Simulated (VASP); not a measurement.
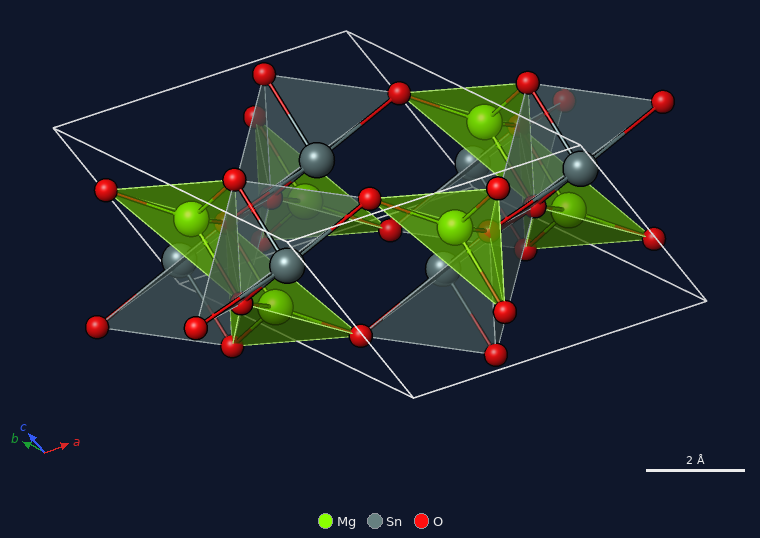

**Figure 1.** The structure as given in the input (polyhedral view of the cell 2 times as large as that of the calculation, set on its symmetry axes, seen at an oblique angle; polyhedra are completed across the faces of the cell). An atom can appear more than once, as a periodic image.

**Band-structure run of MgSnO$_{2}$ (part 1 of 2)**

The run: band-structure run of MgSnO$_{2}$ (C2/c, 8 atoms in the cell). Method and program: Kohn-Sham DFT of a periodic cell, PBE, VASP PAW PBE potentials, recommended, no spin polarisation (VASP 6.6.1).

The structure was built on a prototype by a generator; it need not be a known phase.

OSZICAR:
```
N       E                     dE             d eps       ncg     rms          rms(c)
DAV:   1     0.657547227423E+03    0.65755E+03   -0.27314E+04  4605   0.214E+03
DAV:   2     0.642609671333E+02   -0.59329E+03   -0.57995E+03  5048   0.577E+02
DAV:   3    -0.471056305412E+02   -0.11137E+03   -0.10883E+03  5286   0.217E+02
DAV:   4    -0.538618015575E+02   -0.67562E+01   -0.67254E+01  5285   0.587E+01
DAV:   5    -0.540730687685E+02   -0.21127E+00   -0.21100E+00  5578   0.109E+01    0.169E+01
DAV:   6    -0.451008944353E+02    0.89722E+01   -0.50125E+01  6819   0.657E+01    0.649E+00
DAV:   7    -0.451865304277E+02   -0.85636E-01   -0.39454E+00  4833   0.115E+01    0.363E+00
DAV:   8    -0.451808350206E+02    0.56954E-02   -0.10121E+00  6879   0.725E+00    0.144E+00
DAV:   9    -0.451356461771E+02    0.45189E-01   -0.31841E-01  7246   0.449E+00    0.297E-01
DAV:  10    -0.451396842469E+02   -0.40381E-02   -0.23909E-02  5154   0.121E+00    0.183E-01
DAV:  11    -0.451396305773E+02    0.53670E-04   -0.56066E-03  6895   0.571E-01    0.650E-02
DAV:  12    -0.451397115327E+02   -0.80955E-04   -0.44259E-04  5046   0.155E-01    0.573E-02
DAV:  13    -0.451396976821E+02    0.13851E-04   -0.17109E-04  6536   0.128E-01    0.109E-02
DAV:  14    -0.451396990491E+02   -0.13670E-05   -0.16801E-05  6508   0.356E-02    0.488E-03
DAV:  15    -0.451396987546E+02    0.29450E-06   -0.20419E-06  6307   0.105E-02    0.200E-03
DAV:  16    -0.451396989486E+02   -0.19399E-06   -0.99809E-07  5764   0.729E-03    0.901E-04
DAV:  17    -0.451396990024E+02   -0.53781E-07   -0.64730E-08  2861   0.200E-03
   1 F= -.45139699E+02 E0= -.45139699E+02  d E =-.326379E-12
       N       E                     dE             ncg
DAV:   1     0.160078101551E+05   -0.58356E+05     4741
DAV:   2    -0.212822420435E+05   -0.37290E+05     4817
DAV:   3    -0.284425675174E+05   -0.71603E+04     5406
DAV:   4    -0.288732515434E+05   -0.43068E+03     5396
DAV:   5    -0.288857327066E+05   -0.12481E+02     5780
DAV:   6    -0.288861785153E+05   -0.44581E+00     6112
DAV:   7    -0.288861895806E+05   -0.11065E-01     6310
DAV:   8    -0.288861896932E+05   -0.11265E-03     6136
DAV:   9    -0.288861896955E+05   -0.22851E-05     4841
DAV:  10    -0.288861896956E+05   -0.94245E-07     3754
       N       E                     dE             ncg
DAV:   1     0.388731993709E+05   -0.29669E+05     2894
DAV:   2     0.156623188335E+05   -0.23211E+05     2964
DAV:   3     0.111848108325E+05   -0.44775E+04     3400
DAV:   4     0.109158677719E+05   -0.26894E+03     3259
DAV:   5     0.109071777542E+05   -0.86900E+01     3639
DAV:   6     0.109069387676E+05   -0.23899E+00     3626
DAV:   7     0.109069304983E+05   -0.82693E-02     4060
DAV:   8     0.109069304362E+05   -0.62166E-04     3644
DAV:   9     0.109069304346E+05   -0.15882E-05     3097
DAV:  10     0.109069304345E+05   -0.66790E-07     2270
```

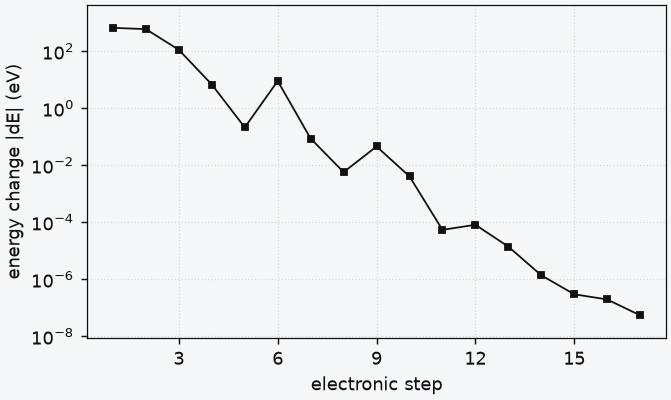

**Figure 2.** Convergence of the self-consistent field: energy change |dE| against the electronic step. It takes 17 electronic steps. The density is held fixed in the first few steps, and dE rises again when its update begins.

Parts of OUTCAR:
```
PREC = Accurate
   ENCUT = 520
   EDIFF = 1E-7
   ISMEAR = 0
   LREAL = False
   LASPH = True
   NELM = 80
   ISIF = 2
   GGA = PE

 ion  position               nearest neighbor table
   1  0.545  0.455  0.250-   7 1.96   8 1.96   5 2.06   6 2.06   2 2.86   2 2.86   4 3.10   3 3.42
                             3 3.42   3 3.69   3 3.69
   2  0.455  0.545  0.750-   5 1.96   6 1.96   7 2.06   8 2.06   1 2.86   1 2.86   3 3.10   4 3.42
                             4 3.42   4 3.69   4 3.69
   3  0.865  0.135  0.750-   7 2.13   8 2.13   5 2.45   6 2.45   2 3.10   1 3.42   1 3.42   4 3.45
                             4 3.45   4 3.59   4 3.59   1 3.69   1 3.69
   4  0.135  0.865  0.250-   5 2.13   6 2.13   7 2.45   8 2.45   1 3.10   2 3.42   2 3.42   3 3.45
                             3 3.45   3 3.59   3 3.59   2 3.69   2 3.69
   5  0.221  0.529  0.932-   2 1.96   1 2.06   4 2.13   3 2.45
   6  0.471  0.779  0.568-   2 1.96   1 2.06   4 2.13   3 2.45
   7  0.529  0.221  0.432-   1 1.96   2 2.06   3 2.13   4 2.45
   8  0.779  0.471  0.068-   1 1.96   2 2.06   3 2.13   4 2.45

  LATTYP: Found a base centered monoclinic cell.
 ALAT       =     7.8012220000
 B/A-ratio  =     0.9696685981
 C/A-ratio  =     0.7130691831
 COS(beta)  =    -0.6039191338

  Lattice vectors:

 A1 = (   3.9006110000,  -3.7823000000,   0.0000000000)
 A2 = (   3.9006110000,   3.7823000000,   0.0000000000)
 A3 = (  -3.3594880000,   0.0000000000,   4.4338140000)

Analysis of symmetry for initial positions (statically):
=====================================================================
 Subroutine PRICEL returns:
 Original cell was already a primitive cell.

 Routine SETGRP: Setting up the symmetry group for a
 base centered monoclinic supercell.

 Subroutine GETGRP returns: Found  4 space group operations
 (whereof  2 operations were pure point group operations)
 out of a pool of  4 trial point group operations.

The static configuration has the point symmetry S_2 .
 The point group associated with its full space group is C_2h.

Analysis of symmetry for dynamics (positions and initial velocities):
=====================================================================
 Subroutine PRICEL returns:
 Original cell was already a primitive cell.

 Routine SETGRP: Setting up the symmetry group for a
 base centered monoclinic supercell.

 Subroutine GETGRP returns: Found  4 space group operations
 (whereof  2 operations were pure point group operations)
 out of a pool of  4 trial point group operations.

The dynamic configuration has the point symmetry S_2 .
 The point group associated with its full space group is C_2h.

 Subroutine INISYM returns: Found  4 space group operations
 (whereof  2 operations are pure point group operations),
 and found     1 'primitive' translations

----------------------------------------------------------------------------------------

                                     Primitive cell

  volume of cell :     130.8266

  direct lattice vectors                    reciprocal lattice vectors
     3.900611000 -3.782300000  0.000000000     0.128185046 -0.132194696  0.097125437
     3.900611000  3.782300000  0.000000000     0.128185046  0.132194696  0.097125437
    -3.359488000  0.000000000  4.433814000     0.000000000  0.000000000  0.225539457

  length of vectors
     5.433282568  5.433282568  5.562810999     0.208183079  0.208183079  0.225539457

  position of ions in fractional coordinates (direct lattice)
     0.544756000  0.455244000  0.250000000
     0.455244000  0.544756000  0.750000000
     0.865446000  0.134554000  0.750000000
     0.134554000  0.865446000  0.250000000
     0.220512000  0.528741000  0.931834000
     0.471259000  0.779488000  0.568166000
     0.528741000  0.220512000  0.431834000
     0.779488000  0.471259000  0.068166000

  ion indices of the primitive-cell ions
   primitive index   ion index
                 1           1
                 2           2
                 3           3
                 4           4
                 5           5
                 6           6
                 7           7
                 8           8

----------------------------------------------------------------------------------------

 KPOINTS: regular mesh

Automatic generation of k-mesh.
 Grid dimensions read from file:
 generate k-points for:    6    6    6

 Generating k-lattice:

  Cartesian coordinates                     Fractional coordinates (reciprocal lattice)
     0.021364174 -0.022032449  0.016187573     0.166666667  0.000000000 -0.000000000
     0.021364174  0.022032449  0.016187573     0.000000000  0.166666667 -0.000000000
     0.000000000  0.000000000  0.037589909     0.000000000  0.000000000  0.166666667

  Length of vectors
     0.034697180  0.034697180  0.037589909

  Shift w.r.t. Gamma in fractional coordinates (k-lattice)
     0.000000000  0.000000000  0.000000000

 Subroutine IBZKPT returns following result:
 ===========================================

 Found     68 irreducible k-points:

 Following reciprocal coordinates:
            Coordinates               Weight
  0.000000  0.000000  0.000000      1.000000
  0.166667  0.000000  0.000000      4.000000
  0.333333  0.000000 -0.000000      4.000000
  0.500000  0.000000  0.000000      2.000000
  0.166667  0.166667  0.000000      2.000000
  0.333333  0.166667  0.000000      4.000000
  0.500000  0.166667  0.000000      4.000000
 -0.333333  0.166667  0.000000      4.000000
 -0.166667  0.166667  0.000000      2.000000
  0.333333  0.333333 -0.000000      2.000000
  0.500000  0.333333  0.000000      4.000000
 -0.333333  0.333333  0.000000      2.000000
  0.500000  0.500000  0.000000      1.000000
  0.000000  0.000000  0.166667      2.000000
  0.166667  0.000000  0.166667      4.000000
  0.333333  0.000000  0.166667      4.000000
  0.500000  0.000000  0.166667      4.000000
 -0.333333 -0.000000  0.166667      4.000000
 -0.166667  0.000000  0.166667      4.000000
  0.166667  0.166667  0.166667      2.000000
  0.333333  0.166667  0.166667      4.000000
  0.500000  0.166667  0.166667      4.000000
 -0.333333  0.166667  0.166667      4.000000
 -0.166667  0.166667  0.166667      4.000000
 [... further k-points ...]
   k-points           NKPTS =     68   k-points in BZ     NKDIM =     68   number of bands    NBANDS=     33
   number of dos      NEDOS =    301   number of ions     NIONS =      8
   total plane-waves  NPLWV =  67200
   dimension x,y,z NGX =    40 NGY =   40 NGZ =   42
   dimension x,y,z NGXF=    80 NGYF=   80 NGZF=   84
   ions per type =               2   2   4
   NGX,Y,Z   is equivalent  to a cutoff of  12.24, 12.24, 12.55 a.u.
   NGXF,Y,Z  is equivalent  to a cutoff of  24.48, 24.48, 25.10 a.u.
 SYSTEM =  unknown system
   PREC   = accura    normal or accurate (medium, high low for compatibility)
   ISTART =      0    job   : 0-new  1-cont  2-samecut
   ICHARG =      2    charge: 1-file 2-atom 10-const
   ISPIN  =      1    spin polarized calculation?
   LNONCOLLINEAR =      F non collinear calculations
   LSORBIT =      F    spin-orbit coupling
   LASPH  =      T    aspherical Exc in radial PAW
   ENCUT  =  520.0 eV  38.22 Ry    6.18 a.u.  10.10 10.10 10.34*2*pi/ulx,y,z
   NELM   =     80;   NELMIN=  2; NELMDL= -5     # of ELM steps
   EDIFF  = 0.1E-06   stopping-criterion for ELM
   LREAL  =      F    real-space projection
   EDIFFG = 0.1E-05   stopping-criterion for IOM
   NSW    =      0    number of steps for IOM
   IBRION =     -1    ionic relax: 0-MD 1-quasi-New 2-CG
   NFREE  =      0    steps in history (QN), initial steepest desc. (CG)
   ISIF   =      2    stress and relaxation
   ISYM   =      2    0-nonsym 1-usesym 2-fastsym
   POTIM  = 0.5000    time-step for ionic-motion
   TEBEG  =    0.0;   TEEND  =   0.0 temperature during run
   PSTRESS=    0.0 pullay stress
   NELECT =      56.0000    total number of electrons
   NUPDOWN=      -1.0000    fix difference up-down
   EMIN   =  10.00;   EMAX   =-10.00  energy-range for DOS
   EFERMI =   0.00;   METHOD = LEGACY
   ISMEAR =     0;   SIGMA  =   0.03  broadening in eV -4-tet -1-fermi 0-gaus
   EFERMI_NEDOS =   21; number of points for ismear=-14 and -15
   IALGO  =     38    algorithm
   IMIX   =      4    mixing-type and parameters
     AMIX     =   0.40;   BMIX     =  1.00
     AMIX_MAG =   1.60;   BMIX_MAG =  1.00
  volume/ion in A,a.u.               =      16.35       110.36
  Fermi-wavevector in a.u.,A,eV,Ry     =   1.233783  2.331512 20.711070  1.522221
  Thomas-Fermi vector in A             =   2.368500
   LORBIT       =      0    0 simple, 1 ext, 2 COOP (PROOUT), +10 PAW based schemes
   GGA     = PE    functional components
   LHFCALC =     F    Hartree Fock is set to
   AEXX    =    0.0000 exact exchange contribution
   IVDW    =     0    specifies the selected vdW correction
   LEPSILON=     F    determine dielectric tensor
   LRPA    =     F    only Hartree local field effects (RPA)
 non-spin polarized calculation
 Gauss-broadening in eV      SIGMA  =   0.03
  energy-cutoff  :      520.00
  volume of cell :      130.83
 maximum number of plane-waves:      3558
   NGX = 21   NGY = 21   NGZ = 21

 number of electron      55.9999996 magnetization

 Free energy of the ion-electron system (eV)
  ---------------------------------------------------
  ext. energy  EPLUGINS =         0.00000000
  ---------------------------------------------------
  free energy    TOTEN  =       -45.13969900 eV

  energy without entropy =      -45.13969900  energy(sigma->0) =      -45.13969900

 E-fermi :   4.3670     XC(G=0):  -9.4321     alpha+bet :-10.4287

 val. band max:        4.2322687957   @ k =  -0.1667   0.1667   0.0000
 cond. band min:       5.3014519244   @ k =   0.5000   0.5000   0.0000
 fundamental gap:      1.0691831287
 Fermi energy:         4.3670019356
```

The PBE band structure behind this (8 atoms in its input) needed 3.6 min of wall time on 2 MPI ranks of Intel Xeon Platinum 8488C (Sapphire Rapids). Launch command: `mpirun -np 2 vasp_std > vasp.out`. The host was shared with other jobs.
